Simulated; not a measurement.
**Single-point calculation, with input and output: GaSbSi**

System: GaSbSi (slab, 3 atoms in the cell).
Method: DFT PBE+D3(BJ), scalar-relativistic, plane waves, PAW, PAW set soft_1, spin-polarised.

Figures and captions count atoms from 1; the log counts them from 0 in places.

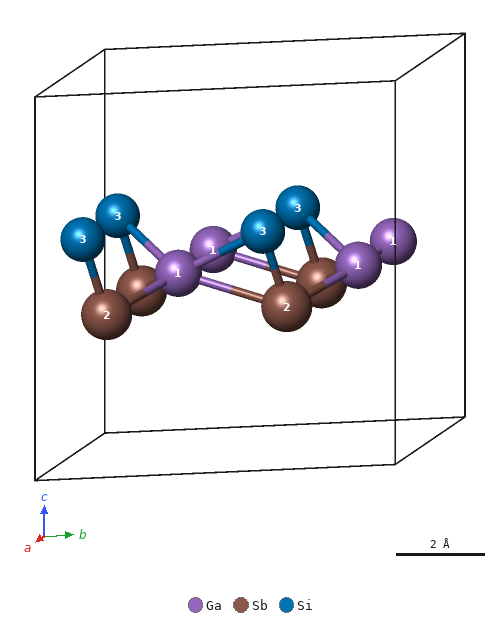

*The input geometry (ball-and-stick view of the 2 × 2 repeat of the cell, with the vacuum cut short, seen slightly off an axis; atoms are numbered from 1 in the order of the input). An atom can appear more than once, as a periodic image.*

Near neighbours in the periodic cell (some may lie outside the picture): Ga has 3 Sb at 2.61 Å and 2 Si at 2.47 Å; Sb has 3 Ga at 2.61 Å and 1 Si at 1.99 Å; Si has 2 Ga at 2.47 Å and 1 Sb at 1.99 Å.

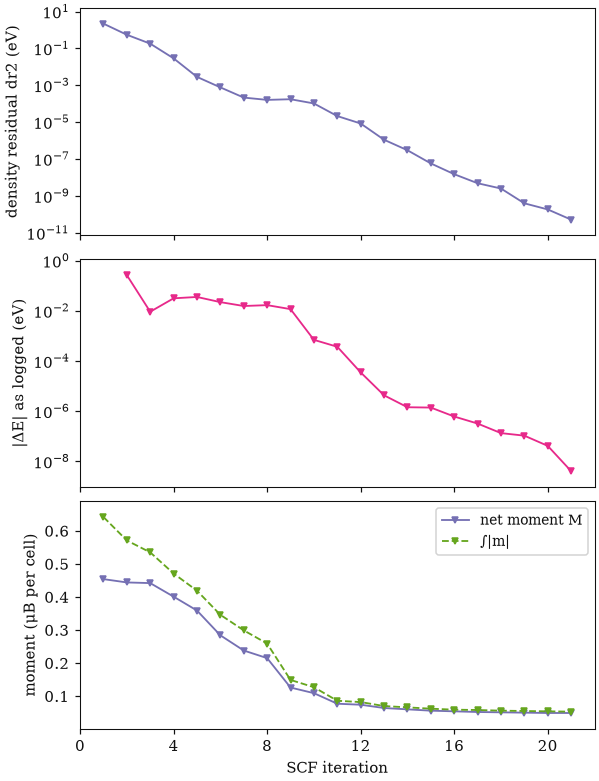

*Convergence of the self-consistent field: density residual dr2, size of the energy change and magnetic moment against the SCF iteration.*

The residual falls almost steadily, with no more than small rises. The net moment goes from 0.5 to 0.0 μB per cell.

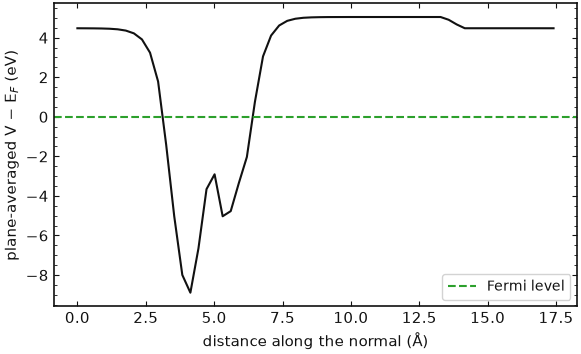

*Plane average of the electrostatic potential energy of an electron across the cell, from the Fermi level.*

The vacuum level lies 5.05 eV above the Fermi level on the upper side and 4.48 eV on the lower.

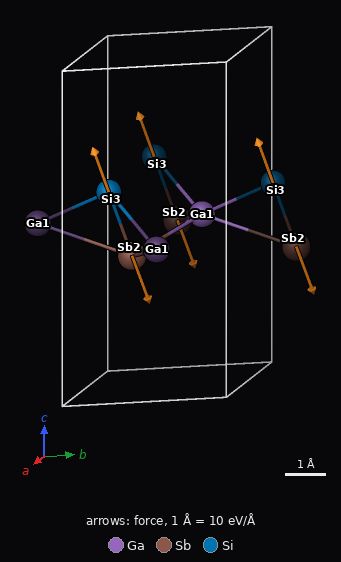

*Forces on the atoms as orange arrows (ball-and-stick view of the cell of the calculation, with the vacuum cut short, seen slightly off an axis; neighbours outside the cell are drawn fainter; atoms are numbered from 1 in the order of the input); the smallest are left out.*

The largest act on Sb2 (15.54 eV/Å); Si3 (14.57 eV/Å). The geometry is not a stationary point of this energy.

The input that produced these results follows, with the program's output.

### Input file
```yaml
crystal:
  lattice:
    - [4.3491655765, 0.0, 0.0]
    - [-2.1745827882, 3.7664878745, 0.0]
    - [0.0, 0.0, 17.7051451955]
  atoms:
    - { symbol: Ga, position: [0.3333333333, 0.6666666667, 0.2657501615] }
    - { symbol: Sb, position: [0.6666666667, 0.3333333333, 0.2259230272] }
    - { symbol: Si, position: [0.7777777778, 0.2222222222, 0.327878994], spin: 2.0 }
basis:
  ecutwfc: 420
kpoints:
  mp_grid: { grid: [6, 6, 1] }
hamiltonian:
  xc: pbe
  pseudopotentials: { kind: paw, paw: { folder: soft_1 } }
  dispersion: d3bj
scf:
  occupations: { method: gaussian, width: 0.05 }
output:
  forces: true
  eigenvalues: true
  populations: true
magnetization:
  spin_polarized: true
efield:
  axis: 3
  dipole_correction: true
  ramp_width: 0.04
```

Launched with:
```bash
dft run input.yaml --threads 1 --pin off --max-ram 3072MiB --backend cpu --events-out ev --progress --plain --runs-dir out
```

### Output
```
Engine: dft, aarch64-unknown-linux-gnu
Pseudopotentials: kind: paw
Pseudopotential: Ga, paw, valence charge 13, recommended cutoff 420 eV (normal), [file]
Pseudopotential: Sb, paw, valence charge 15, recommended cutoff 420 eV (normal), [file]
Pseudopotential: Si, paw, valence charge 4, recommended cutoff 420 eV (normal), [file]
Functional definition: PBE
  parameter kappa = 0.804
  parameter beta = 0.06672455060314922
  exchange = pbe_x(kappa = kappa, mu = beta*pi^2/3)
  correlation = pbe_c(beta = beta)
Crystal: 3 atoms, lattice volume = 290.029 Å³
Basis set: ecut = 420 eV, 5705 PW (Γ), exchange–correlation on 60×60×240 points (8 copies of the dense FFT grid, shifted against one another)
Bands: 21, of which v1, the nominal top of the filled ones, is band 16 counted from 1 (15 counted from 0)
Symmetry: 2 space group operations
k-points: 13 of 36 (time reversal used)
Non-local potential: Ga, projectors of the file, l = 0: 2, l = 1: 2, l = 2: 3, l = 3: 1
Non-local potential: Sb, projectors of the file, l = 0: 2, l = 1: 2, l = 2: 2, l = 3: 1
Non-local potential: Si, projectors of the file, l = 0: 2, l = 1: 2, l = 2: 1
PAW form: soft (Blöchl's): semilocal exchange-correlation on the pseudo side does not see the compensation charge
PAW one-centre angular grid: Ga, 590 points (default); XC on 64 Gauss nodes
PAW one-centre angular grid: Sb, 590 points (default); XC on 64 Gauss nodes
PAW one-centre angular grid: Si, 110 points (default); XC on 64 Gauss nodes
Initial density: superposition of atomic densities (neutral atoms: chi_scale 0, normalization atom)
Starting moments: Σ|m| = 2 μB on 1 of 3 sites
Initial wavefunctions: pseudopotential atomic-orbital guess
Functional: x = pbe(κ = 0.804, μ = 0.2195149727645171), c = pbe(β = 0.06672455060314922)
SCF iter   1: F=—  HF=-10898.532131 eV  |F-HF|=—  |Δ(HF+E_count)|=         —  Δρ=1.63e-2 (↑9.70e-3 ↓1.63e-2)  dr2=2.20e0  dr2_m=2.13e-1  M=0.454 μB ∫|m|=0.642 μB  β_m=0.30  ethr=3.10e-3  p=-0.000 e·Å  D=-3.63e-6 V/Å  ΔV_dip=0.00 eV  dr2_dipole=8.22e-2  V_vac-E_F(+/−)=5.74/5.74 eV  ⟨swp⟩=11.0  Hψ=4141  notcnv=0
efield: sawtooth ramp at fractional position 0.7569 (placed from the atoms, in the widest stretch of the axis that holds none; the zero of the levels goes with the place), width 0.0400; the density the first Hamiltonian is built on has a dipole p = -0.000 e·Å; the dipole correction subtracts the counter field D = -3.63e-6 V/Å, which shifts the + side's vacuum level by +0.00 eV against the − side's; the planar-averaged density in the ramp window peaks in size at 3.0e-6 e/Å³
preconditioner: auto → Resta (q_TF=auto, 1.889 Å⁻¹)  ε∞=1.6  [insulator: Δε(μ)=0.107 eV  Ē_g=12.823 eV  σ=0.050 eV  W_gap=0.86  n_scr=40 (ndim 8)  ℏωp=10.2 eV  f_vac=0.662  D(μ)=0.56/eV (n_scr^D=2)  ε∞_Penn≈1.6  vacuum switching on, ρ_ref=1.2e-2 e/Å³]
spin=Collinear: Resta preconditioning applied to the charge; magnetization (m = ρ↑ − ρ↓) channel mixes plain (no charge-response kernel on spin).
SCF iter   2: F=—  HF=-10898.265391 eV  |F-HF|=—  |Δ(HF+E_count)|=   2.67e-1  Δρ=9.78e-3 (↑7.85e-3 ↓9.78e-3)  dr2=5.50e-1  dr2_m=1.18e-1  M=0.444 μB ∫|m|=0.571 μB  β_m=0.30  ethr=3.10e-3  p=-0.097 e·Å  D=-6.08e-2 V/Å  ΔV_dip=1.08 eV  dr2_dipole=3.02e-2  V_vac-E_F(+/−)=5.73/4.65 eV  ⟨swp⟩=4.3  Hψ=1357  notcnv=0  defer=21  κ⁻¹=1.0e0(r=1)
SCF iter   3: F=—  HF=-10898.274685 eV  |F-HF|=—  |Δ(HF+E_count)|=   9.29e-3  Δρ=7.19e-3 (↑5.25e-3 ↓7.19e-3)  dr2=1.81e-1  dr2_m=6.50e-2  M=0.442 μB ∫|m|=0.535 μB  β_m=0.30  ethr=1.72e-3  p=-0.036 e·Å  D=-2.24e-2 V/Å  ΔV_dip=0.40 eV  dr2_dipole=3.04e-3  V_vac-E_F(+/−)=5.14/4.74 eV  ⟨swp⟩=3.1  Hψ=772  notcnv=0  defer=21  κ⁻¹=1.4e-1(r=2)
SCF iter   4: F=—  HF=-10898.306515 eV  |F-HF|=—  |Δ(HF+E_count)|=   3.18e-2  Δρ=4.21e-3 (↑4.21e-3 ↓4.21e-3)  dr2=2.89e-2  dr2_m=3.88e-2  M=0.401 μB ∫|m|=0.471 μB  β_m=0.30  ethr=5.65e-4  p=-0.045 e·Å  D=-2.79e-2 V/Å  ΔV_dip=0.49 eV  dr2_dipole=5.54e-6  V_vac-E_F(+/−)=4.97/4.48 eV  ⟨swp⟩=3.2  Hψ=886  notcnv=0  defer=21  κ⁻¹=4.2e-3(r=3)
SCF iter   5: F=—  HF=-10898.342555 eV  |F-HF|=—  |Δ(HF+E_count)|=   3.60e-2  Δρ=3.07e-3 (↑2.90e-3 ↓3.07e-3)  dr2=2.86e-3  dr2_m=2.32e-2  M=0.359 μB ∫|m|=0.419 μB  β_m=0.30  ethr=9.03e-5  p=-0.046 e·Å  D=-2.90e-2 V/Å  ΔV_dip=0.51 eV  dr2_dipole=6.63e-5  V_vac-E_F(+/−)=5.00/4.49 eV  ⟨swp⟩=3.5  Hψ=1122  notcnv=0  defer=21  κ⁻¹=2.2e-4(r=4)
SCF iter   6: F=—  HF=-10898.364919 eV  |F-HF|=—  |Δ(HF+E_count)|=   2.24e-2  Δρ=2.52e-3 (↑2.52e-3 ↓2.40e-3)  dr2=7.72e-4  dr2_m=1.59e-2  M=0.284 μB ∫|m|=0.346 μB  β_m=0.30  ethr=8.95e-6  p=-0.048 e·Å  D=-3.01e-2 V/Å  ΔV_dip=0.53 eV  dr2_dipole=4.33e-7  V_vac-E_F(+/−)=4.97/4.43 eV  ⟨swp⟩=3.1  Hψ=1094  notcnv=0  defer=20  κ⁻¹=1.7e-4(r=5)
SCF iter   7: F=—  HF=-10898.380617 eV  |F-HF|=—  |Δ(HF+E_count)|=   1.57e-2  Δρ=1.99e-3 (↑1.99e-3 ↓1.99e-3)  dr2=2.16e-4  dr2_m=1.05e-2  M=0.238 μB ∫|m|=0.299 μB  β_m=0.53  ethr=2.41e-6  p=-0.049 e·Å  D=-3.08e-2 V/Å  ΔV_dip=0.55 eV  dr2_dipole=3.79e-6  V_vac-E_F(+/−)=4.99/4.45 eV  ⟨swp⟩=2.7  Hψ=929  notcnv=0  defer=19
Mixer restart at iter 7: flushing history
spin-set hold released at iteration 7 (site moments contracting): the magnetisation degrees of freedom join the quasi-Newton model from the next iteration; the mixer history was flushed
SCF iter   8: F=—  HF=-10898.397618 eV  |F-HF|=—  |Δ(HF+E_count)|=   1.70e-2  Δρ=1.20e-3 (↑1.20e-3 ↓1.20e-3)  dr2=1.62e-4  dr2_m=3.79e-3  M=0.215 μB ∫|m|=0.259 μB  β_m=1.20  ethr=6.74e-7  p=-0.050 e·Å  D=-3.13e-2 V/Å  ΔV_dip=0.55 eV  dr2_dipole=2.84e-6  V_vac-E_F(+/−)=5.03/4.47 eV  ⟨swp⟩=3.3  Hψ=1027  notcnv=0  defer=18  κ⁻¹=1.0e0(r=1)
density mixer auto → broyden: gapped, with many states about μ (density of states about μ 0.73 of a free-electron gas's, 40 screened modes)
SCF iter   9: F=—  HF=-10898.409391 eV  |F-HF|=—  |Δ(HF+E_count)|=   1.18e-2  Δρ=3.47e-4 (↑3.47e-4 ↓3.25e-4)  dr2=1.76e-4  dr2_m=2.77e-4  M=0.126 μB ∫|m|=0.149 μB  β_m=1.20  ethr=5.05e-7  p=-0.052 e·Å  D=-3.22e-2 V/Å  ΔV_dip=0.57 eV  dr2_dipole=1.13e-6  V_vac-E_F(+/−)=5.05/4.48 eV  ⟨swp⟩=3.7  Hψ=1287  notcnv=0  defer=18  κ⁻¹=3.7e-2(r=2)
SCF iter  10: F=—  HF=-10898.410094 eV  |F-HF|=—  |Δ(HF+E_count)|=   7.04e-4  Δρ=2.22e-4 (↑2.22e-4 ↓2.03e-4)  dr2=1.04e-4  dr2_m=1.05e-4  M=0.109 μB ∫|m|=0.127 μB  β_m=1.20  ethr=5.05e-7  p=-0.051 e·Å  D=-3.21e-2 V/Å  ΔV_dip=0.57 eV  dr2_dipole=4.29e-8  V_vac-E_F(+/−)=5.05/4.48 eV  ⟨swp⟩=2.7  Hψ=922  notcnv=0  defer=17  κ⁻¹=5.7e-3(r=3)
SCF iter  11: F=—  HF=-10898.410467 eV  |F-HF|=—  |Δ(HF+E_count)|=   3.73e-4  Δρ=7.50e-5 (↑5.13e-5 ↓7.50e-5)  dr2=2.15e-5  dr2_m=7.38e-6  M=0.077 μB ∫|m|=0.086 μB  β_m=1.20  ethr=3.26e-7  p=-0.052 e·Å  D=-3.22e-2 V/Å  ΔV_dip=0.57 eV  dr2_dipole=1.67e-7  V_vac-E_F(+/−)=5.05/4.48 eV  ⟨swp⟩=3.3  Hψ=1065  notcnv=0  defer=17  κ⁻¹=2.0e-3(r=4)
SCF iter  12: F=—  HF=-10898.410503 eV  |F-HF|=—  |Δ(HF+E_count)|=   3.55e-5  Δρ=4.51e-5 (↑4.12e-5 ↓4.51e-5)  dr2=8.50e-6  dr2_m=3.18e-6  M=0.074 μB ∫|m|=0.082 μB  β_m=1.20  ethr=6.71e-8  p=-0.051 e·Å  D=-3.21e-2 V/Å  ΔV_dip=0.57 eV  dr2_dipole=1.21e-9  V_vac-E_F(+/−)=5.05/4.48 eV  ⟨swp⟩=2.0  Hψ=694  notcnv=0  defer=17  κ⁻¹=9.6e-4(r=5)
SCF iter  13: F=—  HF=-10898.410499 eV  |F-HF|=—  |Δ(HF+E_count)|=   4.34e-6  Δρ=2.02e-5 (↑2.02e-5 ↓1.75e-5)  dr2=1.12e-6  dr2_m=7.17e-7  M=0.064 μB ∫|m|=0.070 μB  β_m=1.20  ethr=2.66e-8  p=-0.052 e·Å  D=-3.21e-2 V/Å  ΔV_dip=0.57 eV  dr2_dipole=4.45e-8  V_vac-E_F(+/−)=5.05/4.48 eV  ⟨swp⟩=3.2  Hψ=1103  notcnv=0  defer=17  κ⁻¹=1.8e-4(r=6)
SCF iter  14: F=—  HF=-10898.410500 eV  |F-HF|=—  |Δ(HF+E_count)|=   1.45e-6  Δρ=1.21e-5 (↑1.21e-5 ↓1.17e-5)  dr2=3.02e-7  dr2_m=2.93e-7  M=0.060 μB ∫|m|=0.066 μB  β_m=1.20  ethr=3.50e-9  p=-0.051 e·Å  D=-3.21e-2 V/Å  ΔV_dip=0.57 eV  dr2_dipole=2.46e-10  V_vac-E_F(+/−)=5.05/4.48 eV  ⟨swp⟩=2.6  Hψ=1024  notcnv=0  defer=17  κ⁻¹=4.5e-5(r=7)
SCF iter  15: F=—  HF=-10898.410501 eV  |F-HF|=—  |Δ(HF+E_count)|=   1.41e-6  Δρ=6.22e-6 (↑5.80e-6 ↓6.22e-6)  dr2=5.83e-8  dr2_m=7.93e-8  M=0.056 μB ∫|m|=0.062 μB  β_m=1.20  ethr=3.13e-10  p=-0.051 e·Å  D=-3.21e-2 V/Å  ΔV_dip=0.57 eV  dr2_dipole=1.58e-9  V_vac-E_F(+/−)=5.05/4.48 eV  ⟨swp⟩=13.4  Hψ=3792  notcnv=0  κ⁻¹=1.5e-5(r=8)
SCF iter  16: F=—  HF=-10898.410502 eV  |F-HF|=—  |Δ(HF+E_count)|=   6.19e-7  Δρ=3.74e-6 (↑3.56e-6 ↓3.74e-6)  dr2=1.52e-8  dr2_m=3.06e-8  M=0.054 μB ∫|m|=0.059 μB  β_m=1.20  ethr=1.82e-10  p=-0.051 e·Å  D=-3.21e-2 V/Å  ΔV_dip=0.57 eV  dr2_dipole=1.19e-10  V_vac-E_F(+/−)=5.05/4.48 eV  ⟨swp⟩=7.4  Hψ=2507  notcnv=0  κ⁻¹=3.5e-6(r=8)
SCF iter  17: F=—  HF=-10898.410502 eV  |F-HF|=—  |Δ(HF+E_count)|=   3.25e-7  Δρ=2.47e-6 (↑2.22e-6 ↓2.47e-6)  dr2=4.92e-9  dr2_m=1.33e-8  M=0.052 μB ∫|m|=0.058 μB  β_m=1.20  ethr=4.74e-11  p=-0.051 e·Å  D=-3.21e-2 V/Å  ΔV_dip=0.57 eV  dr2_dipole=1.78e-12  V_vac-E_F(+/−)=5.05/4.48 eV  ⟨swp⟩=6.9  Hψ=2433  notcnv=0  κ⁻¹=1.1e-5(r=8)
SCF iter  18: F=—  HF=-10898.410503 eV  |F-HF|=—  |Δ(HF+E_count)|=   1.35e-7  Δρ=1.71e-6 (↑1.54e-6 ↓1.71e-6)  dr2=2.54e-9  dr2_m=6.39e-9  M=0.051 μB ∫|m|=0.056 μB  β_m=1.20  ethr=1.54e-11  p=-0.051 e·Å  D=-3.21e-2 V/Å  ΔV_dip=0.57 eV  dr2_dipole=2.58e-12  V_vac-E_F(+/−)=5.05/4.48 eV  ⟨swp⟩=5.2  Hψ=1986  notcnv=0  κ⁻¹=2.2e-6(r=8)
SCF iter  19: F=—  HF=-10898.410503 eV  |F-HF|=—  |Δ(HF+E_count)|=   1.07e-7  Δρ=8.55e-7 (↑8.32e-7 ↓8.55e-7)  dr2=4.01e-10  dr2_m=1.81e-9  M=0.050 μB ∫|m|=0.055 μB  β_m=1.20  ethr=7.94e-12  p=-0.051 e·Å  D=-3.21e-2 V/Å  ΔV_dip=0.57 eV  dr2_dipole=1.40e-13  V_vac-E_F(+/−)=5.05/4.48 eV  ⟨swp⟩=6.6  Hψ=2424  notcnv=0  κ⁻¹=6.2e-6(r=8)
SCF iter  20: F=—  HF=-10898.410503 eV  |F-HF|=—  |Δ(HF+E_count)|=   4.19e-8  Δρ=2.92e-7 (↑2.92e-7 ↓2.86e-7)  dr2=1.87e-10  dr2_m=1.75e-10  M=0.049 μB ∫|m|=0.054 μB  β_m=1.20  ethr=1.25e-12  p=-0.051 e·Å  D=-3.21e-2 V/Å  ΔV_dip=0.57 eV  dr2_dipole=2.20e-14  V_vac-E_F(+/−)=5.05/4.48 eV  ⟨swp⟩=5.2  Hψ=2012  notcnv=0  κ⁻¹=5.7e-6(r=8)
SCF iter  21: F=-10898.410503 eV  HF=-10898.410503 eV  |F-HF|=6.55e-11  |Δ(HF+E_count)|=   4.13e-9  Δρ=9.09e-8 (↑9.03e-8 ↓9.09e-8)  dr2=5.23e-11  dr2_m=8.29e-12  M=0.049 μB ∫|m|=0.053 μB  ethr=1.00e-12  p=-0.051 e·Å  D=-3.21e-2 V/Å  ΔV_dip=0.57 eV  dr2_dipole=7.41e-16  V_vac-E_F(+/−)=5.05/4.48 eV  ⟨swp⟩=4.9  Hψ=1995  notcnv=0
SCF 1 converged in 21 iterations: F = -10898.410503 eV  dr2 = 5.23e-11
  greatest PAW one-centre occupation: 0.996 electrons in one spin orbital (limit 2), on the Sb atom at site 1 (counted from 0), in its partial waves of l = 2
this state was not tested for a lower state beside it, because the mixer in use, unlike msr1, does not test its closes by its own steps (another_mixer; see scf.mixing.algorithm and scf.lower_state_search)
SCF converged after 21 iterations
Magnetization: 0.0487 μB (16.0244 up, 15.9756 down)
Absolute magnetization: 0.0531 μB (∫|ρ↑−ρ↓|, with the PAW one-centre terms)
Spin contamination: 0.0000 ħ² per cell (⟨S²⟩ above its minimum at these occupations)
Per-site moments (μB) at R_I (Å): [(0.00652303367227357, 1.0199642382177205), (0.0010562997209798647, 0.8207727668977837), (0.0070396667446423105, 0.8207727668977837)]
Free energy (F): -10898.410503 eV
Harris-Foulkes:  -10898.410503 eV  (|F-HF|=6.55e-11)
Internal energy: -10898.407214 eV  (E = F + TS)
E sigma→0 (E₀):  -10898.408858 eV
Entropy (-TS):   -0.003289 eV (-1.096 meV/atom)
Fermi energy:    -1.517527 eV
Dipole field:    D = -0.032104 V/Å  (p = -0.051456 e·Å, saw-weighted, corrected)
Work function:   Φ+ = 5.0466 eV   Φ− = 4.4782 eV
Levels:          The Fermi level and band energies are counted from a zero that moves with the ramp; work functions are not
--- Per-component energies (eV) ---
  E_band       = -557.335588
  E_kinetic    = 323.438790
  E_local      = -15261.616543  (includes V_loc(G=0)·N_el)
  E_nonlocal   = 322.239461
  E_hartree    = 7508.448551
  E_xc         = -220.905019
  E_vxc        = -196.996910  (∫ρ·V_xc dr)
  E_paw        = -7044.252037  (= ΣΔE_a)
  E_vpaw       = -760.897818  (= ΣTr[D̂ρ^β])
  E_aug_tail   = -0.000015  (compensation charges beyond the density's cutoff)
  E_efield     = 0.000826  (sawtooth field / dipole correction)
  E_vefield    = -0.399480  (∫n·V_field dr)
  E_ewald      = 3474.865202
  E_disp       = -0.626431  (pairwise vdW)
  E_smearing   = -0.003289  (= −TS)
  E_closure    = -0.000000  (closes the sum)
  Σ components = -10898.410503   (vs F -10898.410503, Δ=0.00e0)
--- Forces (eV/Å), atoms counted from 1 ---
  atom   1  Ga     0.45622882    -0.26340383     0.82699400
  atom   2  Sb    -5.73683363     3.31216244   -14.05574637
  atom   3  Si     5.28060610    -3.04875935    13.22875056
  max |Σ_I F_I| component: 1.82e-6 eV/Å
--- Band table (eV; the first three rows and the last of 26) ---
  k-point 0 ↑: bands = ["-30.9737", "-30.8306", "-30.7957", "-30.7326", "-30.7293", "-17.0466", "-16.9563", "-16.8856", "-16.8826", "-16.8267", "-14.5411", "-7.8112", "-4.9495", "-4.4260", "-3.5649", "-2.7713", "-0.8329", "0.0011", "1.7957", "2.1656", "2.7220"]
  k-point 1 ↑: bands = ["-30.9735", "-30.8308", "-30.7951", "-30.7327", "-30.7290", "-17.0337", "-16.9642", "-16.8864", "-16.8683", "-16.8279", "-14.3528", "-7.6925", "-6.8078", "-4.3306", "-3.0530", "-2.2408", "-0.7652", "-0.1530", "1.3565", "2.3510", "2.8830"]
  k-point 2 ↑: bands = ["-30.9730", "-30.8312", "-30.7938", "-30.7329", "-30.7282", "-17.0209", "-16.9639", "-16.8941", "-16.8406", "-16.8301", "-13.8665", "-8.8403", "-7.1066", "-4.8109", "-2.9839", "-2.5571", "-1.6492", "1.4092", "2.3054", "3.0663", "3.4619"]
  k-point 12 ↓: bands = ["-30.9720", "-30.8270", "-30.7942", "-30.7311", "-30.7291", "-17.1035", "-16.9297", "-16.8837", "-16.8372", "-16.8194", "-13.5364", "-9.2365", "-6.3185", "-5.8887", "-3.3218", "-2.9743", "-0.9868", "0.4959", "1.9630", "3.4367", "4.4261"]
--- Löwdin populations: 3 sites ---
  site symbol       q [e]    m [muB]
     0     Ga     13.2565     0.0199
     1     Sb     14.5652    -0.0012
     2     Si      3.9461     0.0272
  spilling = 0.007256 (of n_electrons = 32.000000)
```

### File populations.tsv
```
# site	symbol	l	j	q_up	q_dn
# orbitals = lowdin
# n_electrons = 32.000000
# spilling = 0.007256
0	Ga	0_4S	-	0.630033	0.621212
0	Ga	1_4P	-	1.013848	1.002875
0	Ga	2_3D	-	4.994314	4.994254
1	Sb	0_5S	-	0.741122	0.740272
1	Sb	1_5P	-	1.548460	1.550672
1	Sb	2_4D	-	4.992385	4.992273
2	Si	0_3S	-	0.729038	0.728534
2	Si	1_3P	-	1.257602	1.230914
```

### Results in brief

- outcome: converged
- electrons treated: 32
- free energy: −10898.4105 eV
- work function, top face: 5.05 eV
- work function, bottom face: 4.48 eV
- Fermi energy: −1.518 eV
- gap on the k-point mesh: none (metallic)
- net moment of the cell: 0.05 μB
- integrated absolute moment: 0.05 μB
- work function (upper face): 5.05 eV
- largest force (length of the vector): 15.539 eV/Å
- hardware: 1 thread of Arm Neoverse V2, 24 GiB of memory available, shared host
- wall time: 34 s
- peak memory: 0.49 GiB

### Remarks

The program warns: the state was not tested for a lower one.
